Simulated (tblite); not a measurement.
## Geometry relaxation, with input and output: C$_{6}$H$_{10}$GeO

C$_{6}$H$_{10}$GeO, SMILES COC1=C[C@H]([GeH3])C=C1, computed with GFN2-xTB geometry optimisation, gas phase (tblite 0.8.0).

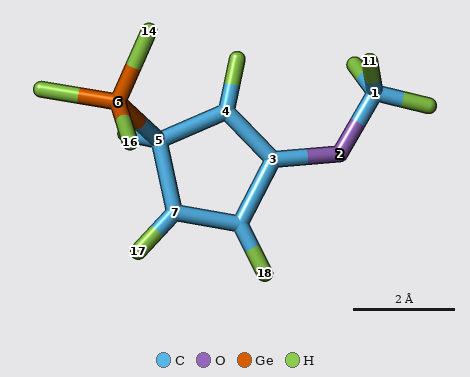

*The input geometry (stick view, seen at a tilt; atoms are numbered from 1 in the order of the input). Sticks mark near contacts.*

Bond lengths as drawn: C–C 1.33 to 1.49 Å, C–Ge 1.93 Å, C–H 1.07 to 1.11 Å, C–O 1.35 to 1.43 Å and Ge–H 1.55 to 1.57 Å.

Input file
```
{"job": {"xc": "GFN2-xTB", "basis": "xTB", "kind": "relax"}, "charge": 0, "multiplicity": 1}
C      3.055400     0.627200     0.447000
O      2.252400    -0.537000     0.257800
C      0.929100    -0.547300    -0.030600
C      0.108800     0.488300    -0.244900
C     -1.275800     0.008500    -0.532000
Ge    -2.591000     0.708400     0.695500
C     -1.107200    -1.453300    -0.477200
C      0.150300    -1.785500    -0.180500
H      3.037900     1.290700    -0.440800
H      4.078800     0.284800     0.685200
H      2.647700     1.180100     1.307100
H      0.419700     1.508700    -0.183800
H     -1.555000     0.280400    -1.560000
H     -2.027100     2.035100     1.302600
H     -3.880100     1.123300    -0.089900
H     -2.898500    -0.217400     1.896800
H     -1.898100    -2.176400    -0.634700
H      0.543900    -2.812300    -0.074800
```

The first line tells a small driver script what to run in tblite; the rest is the geometry in Å.

Run as:
```bash
OMP_NUM_THREADS=1 python <driver script> task.json out
```

Log
```
step      E/eV     max force
  0    -649.63110    1.587
  1    -649.75526    0.864
  2    -649.83782    0.495
  3    -649.86329    0.532
  4    -649.88375    0.493
  5    -649.90299    0.324
  6    -649.91645    0.374
  7    -649.92734    0.301
  8    -649.93503    0.273
  9    -649.94057    0.197
 10    -649.94538    0.200
 11    -649.94870    0.152
 12    -649.95072    0.093
 13    -649.95216    0.094
 14    -649.95358    0.119
 15    -649.95502    0.108
 16    -649.95627    0.086
 17    -649.95744    0.104
 18    -649.95897    0.120
 19    -649.96116    0.141
 20    -649.96370    0.146
 21    -649.96580    0.116
 22    -649.96745    0.106
 23    -649.96924    0.131
 24    -649.97138    0.139
 25    -649.97324    0.120
 26    -649.97437    0.073
 27    -649.97514    0.071
 28    -649.97611    0.110
 29    -649.97751    0.122
 30    -649.97896    0.094
 31    -649.97999    0.080
 32    -649.98083    0.077
 33    -649.98205    0.109
 34    -649.98407    0.161
 35    -649.98689    0.169
 36    -649.98978    0.128
 37    -649.99211    0.110
 38    -649.99399    0.109
 39    -649.99584    0.119
 40    -649.99769    0.101
 41    -649.99936    0.089
 42    -650.00102    0.095
 43    -650.00300    0.132
 44    -650.00511    0.156
 45    -650.00765    0.109
 46    -650.01021    0.099
 47    -650.01164    0.100
 48    -650.01345    0.105
 49    -650.01514    0.087
 50    -650.01672    0.081
 51    -650.01802    0.072
 52    -650.01905    0.084
 53    -650.01994    0.079
 54    -650.02074    0.060
 55    -650.02176    0.057
 56    -650.02242    0.071
 57    -650.02370    0.087
 58    -650.02473    0.098
 59    -650.02591    0.115
 60    -650.02730    0.130
 61    -650.02941    0.137
 62    -650.03192    0.118
 63    -650.03404    0.090
 64    -650.03540    0.080
 65    -650.03610    0.060
 66    -650.03652    0.083
 67    -650.03727    0.067
 68    -650.03844    0.081
 69    -650.03929    0.087
 70    -650.04025    0.078
 71    -650.04073    0.052
 72    -650.04105    0.044
 73    -650.04127    0.044
 74    -650.04153    0.039
 75    -650.04176    0.033
 76    -650.04191    0.029
 77    -650.04205    0.025
 78    -650.04218    0.027
 79    -650.04227    0.021
 80    -650.04232    0.016
 81    -650.04236    0.013
 82    -650.04239    0.013
 83    -650.04242    0.016
 84    -650.04244    0.016
 85    -650.04247    0.013
 86    -650.04250    0.015
 87    -650.04253    0.018
 88    -650.04258    0.025
 89    -650.04265    0.028
 90    -650.04274    0.029
 91    -650.04285    0.026
 92    -650.04295    0.022
 93    -650.04305    0.017
 94    -650.04312    0.016
 95    -650.04318    0.016
 96    -650.04322    0.016
 97    -650.04324    0.011
 98    -650.04326    0.009
 99    -650.04328    0.008
100    -650.04329    0.006
101    -650.04329    0.005
102    -650.04330    0.005
103    -650.04330    0.004
104    -650.04330    0.003
105    -650.04330    0.002
```

Trajectory as extended XYZ (Å, eV, eV/Å), 6 of the 12 frames kept, from step=0 to step=105
```
18
Properties=species:S:1:pos:R:3:forces:R:3 step=0 energy=-649.63110
C     3.0554    0.6272    0.4470   -0.9490   0.0540   0.0340
O     2.2524   -0.5370    0.2578    0.8860  -0.9120   0.0010
C     0.9291   -0.5473   -0.0306    0.0820  -0.1400   0.0220
C     0.1088    0.4883   -0.2449   -0.1740   0.2800   0.1200
C    -1.2758    0.0085   -0.5320    0.8360  -0.0190  -0.9350
Ge   -2.5910    0.7084    0.6955   -0.8160   0.9950   0.9290
C    -1.1072   -1.4533   -0.4772   -0.2820  -0.8220   0.1030
C     0.1503   -1.7855   -0.1805    1.0230  -0.4180   0.2430
H     3.0379    1.2907   -0.4408    0.1140  -0.3640   0.3100
H     4.0788    0.2848    0.6852   -0.6160   0.0660  -0.2920
H     2.6477    1.1801    1.3071    0.2000   0.1000  -0.1150
H     0.4197    1.5087   -0.1838   -0.2060   0.3680  -0.1110
H    -1.5550    0.2804   -1.5600   -0.1250   0.1480   0.1440
H    -2.0271    2.0351    1.3026   -0.3420  -0.6050  -0.2570
H    -3.8801    1.1233   -0.0899    0.4980  -0.3120   0.5010
H    -2.8985   -0.2174    1.8968    0.0410   0.3710  -0.5840
H    -1.8981   -2.1764   -0.6347    0.0160   0.2700  -0.0650
H     0.5439   -2.8123   -0.0748   -0.1860   0.9420  -0.0480
18
Properties=species:S:1:pos:R:3:forces:R:3 step=19 energy=-649.96116
C     2.9615    0.5715    0.4525   -0.0020   0.0330  -0.0200
O     2.2720   -0.6433    0.2980    0.1180  -0.0260   0.0730
C     0.9561   -0.5557   -0.0143    0.0660   0.0210   0.0410
C     0.1672    0.5121   -0.2468   -0.0340   0.0000  -0.0500
C    -1.2033    0.0301   -0.5658   -0.1140   0.0480   0.0340
Ge   -2.5622    0.7463    0.7237    0.0420  -0.0660  -0.0540
C    -1.0758   -1.4463   -0.4878    0.0570  -0.0150  -0.0200
C     0.1828   -1.7673   -0.1584    0.0090   0.0000   0.0220
H     2.9147    1.1669   -0.4650   -0.0060   0.0430   0.0060
H     4.0011    0.3197    0.6626   -0.0650  -0.0330   0.0130
H     2.5490    1.1541    1.2845    0.0110   0.0100  -0.0410
H     0.4368    1.5525   -0.2521   -0.0200   0.0070   0.0090
H    -1.5371    0.3510   -1.5550   -0.0040   0.0430  -0.0220
H    -2.0949    2.0357    1.3129    0.0210   0.0590   0.0200
H    -3.8510    1.0409    0.0106    0.0010  -0.0480   0.0240
H    -2.8623   -0.1892    1.8501    0.0390   0.0030  -0.0220
H    -1.8771   -2.1336   -0.6861   -0.0870   0.0330  -0.0260
H     0.6137   -2.7389   -0.0208   -0.0320  -0.1130   0.0130
18
Properties=species:S:1:pos:R:3:forces:R:3 step=38 energy=-649.99399
C     2.9085    0.5643    0.4699    0.0040   0.0260   0.0560
O     2.2106   -0.6558    0.4447    0.0740  -0.0100   0.0200
C     0.9166   -0.5639    0.0497    0.0150   0.0040  -0.0180
C     0.1900    0.5280   -0.2712   -0.0730  -0.0090  -0.0340
C    -1.1707    0.0914   -0.6656   -0.0970   0.0360   0.0340
Ge   -2.4631    0.6990    0.7276   -0.0290  -0.0380  -0.0020
C    -1.1016   -1.3842   -0.5820    0.0300  -0.0130  -0.0080
C     0.1080   -1.7467   -0.1264    0.0090  -0.0340  -0.0230
H     2.8773    1.0557   -0.5110    0.0510  -0.0410   0.0770
H     3.9370    0.3338    0.7413    0.0070  -0.0360  -0.0460
H     2.4846    1.2396    1.2212   -0.0080   0.0350  -0.0120
H     0.4893    1.5603   -0.2454   -0.0130  -0.0160  -0.0700
H    -1.5061    0.4719   -1.6313    0.0130   0.0140   0.0150
H    -2.1011    2.0679    1.2025   -0.0440   0.0730   0.0190
H    -3.8541    0.7488    0.1690   -0.0240   0.0060   0.0190
H    -2.4679   -0.2286    1.8964    0.0350   0.0430   0.0170
H    -1.9230   -2.0351   -0.8236   -0.0030   0.0090  -0.0490
H     0.4570   -2.7403    0.0770    0.0550  -0.0510   0.0040
18
Properties=species:S:1:pos:R:3:forces:R:3 step=66 energy=-650.03652
C     2.8985    0.5191    0.5496    0.0140  -0.0200  -0.0130
O     2.1552   -0.6701    0.4732    0.0370  -0.0680   0.0140
C     0.8865   -0.5524    0.0065   -0.0070  -0.0070   0.0480
C     0.1762    0.5473   -0.3307    0.0050  -0.0020  -0.0220
C    -1.1895    0.1236   -0.7150   -0.0480   0.0470   0.0470
Ge   -2.4091    0.6961    0.7609    0.0070   0.0140  -0.0200
C    -1.1315   -1.3521   -0.6515    0.0130   0.0230  -0.0110
C     0.0751   -1.7285   -0.1929   -0.0160   0.0070  -0.0130
H     3.0048    0.9697   -0.4412    0.0350   0.0700  -0.0290
H     3.8779    0.2421    0.9345    0.0230  -0.0040  -0.0060
H     2.4355    1.2453    1.2252   -0.0460  -0.0110   0.0170
H     0.4984    1.5719   -0.3345   -0.0090   0.0240  -0.0080
H    -1.5652    0.5331   -1.6518    0.0120   0.0070  -0.0080
H    -2.3697    2.1824    0.9527   -0.0110   0.0280  -0.0430
H    -3.8246    0.3179    0.4432   -0.0270  -0.0040   0.0350
H    -2.0022    0.0683    2.0494    0.0030  -0.0390  -0.0020
H    -1.9571   -1.9837   -0.9279    0.0270  -0.0340   0.0020
H     0.4321   -2.7239   -0.0073   -0.0140  -0.0310   0.0130
18
Properties=species:S:1:pos:R:3:forces:R:3 step=85 energy=-650.04247
C     2.9031    0.5087    0.5578   -0.0040   0.0020   0.0020
O     2.1793   -0.6867    0.4094   -0.0040  -0.0020   0.0030
C     0.8972   -0.5582   -0.0191    0.0010  -0.0020  -0.0070
C     0.1821    0.5452   -0.3353   -0.0030   0.0020   0.0110
C    -1.1928    0.1289   -0.7029    0.0000   0.0000   0.0000
Ge   -2.4175    0.7083    0.7632    0.0070   0.0090  -0.0020
C    -1.1348   -1.3483   -0.6476    0.0010   0.0020   0.0010
C     0.0773   -1.7309   -0.2113    0.0010  -0.0020  -0.0010
H     3.0388    1.0128   -0.4051   -0.0080   0.0030  -0.0050
H     3.8747    0.2302    0.9625    0.0010  -0.0020  -0.0050
H     2.4001    1.1931    1.2492    0.0020  -0.0010   0.0130
H     0.5047    1.5704   -0.3382   -0.0050   0.0010  -0.0060
H    -1.5618    0.5389   -1.6428   -0.0020  -0.0020   0.0020
H    -2.4484    2.2052    0.8666    0.0020  -0.0050  -0.0030
H    -3.8238    0.2494    0.5143    0.0020   0.0000  -0.0020
H    -1.9546    0.1537    2.0677    0.0050   0.0010   0.0000
H    -1.9617   -1.9840   -0.9114    0.0050   0.0000   0.0000
H     0.4294   -2.7303   -0.0343   -0.0020  -0.0040   0.0000
18
Properties=species:S:1:pos:R:3:forces:R:3 step=105 energy=-650.04330
C     2.8950    0.5102    0.5663    0.0010   0.0000   0.0000
O     2.1783   -0.6883    0.4083    0.0010   0.0000   0.0000
C     0.8961   -0.5618   -0.0203    0.0010   0.0000  -0.0020
C     0.1808    0.5412   -0.3376    0.0010   0.0010   0.0000
C    -1.1931    0.1237   -0.7072    0.0000   0.0010   0.0010
Ge   -2.4098    0.7143    0.7599    0.0000   0.0000  -0.0020
C    -1.1345   -1.3530   -0.6504    0.0000   0.0000  -0.0010
C     0.0775   -1.7350   -0.2131   -0.0010   0.0000   0.0010
H     2.9895    1.0446   -0.3851   -0.0010   0.0000   0.0010
H     3.8837    0.2299    0.9257    0.0000   0.0010   0.0010
H     2.4109    1.1671    1.2973    0.0010  -0.0010  -0.0010
H     0.5016    1.5668   -0.3405    0.0000   0.0020   0.0000
H    -1.5622    0.5327   -1.6476    0.0000  -0.0020   0.0000
H    -2.4420    2.2118    0.8443    0.0000   0.0010   0.0000
H    -3.8167    0.2492    0.5269    0.0000   0.0000   0.0000
H    -1.9334    0.1769    2.0666    0.0000  -0.0020   0.0010
H    -1.9600   -1.9896   -0.9157   -0.0010  -0.0010   0.0010
H     0.4296   -2.7343   -0.0351   -0.0010  -0.0010  -0.0010
```

Key numbers

```tsv
quantity	value
outcome	converged
total energy	−650.0433 eV
hardware	1 CPU thread, shared host
wall time	0.96 s
peak memory	0.19 GiB
```

Hardware used: one thread of Intel Xeon Platinum 8375C. The machine was shared with other jobs.
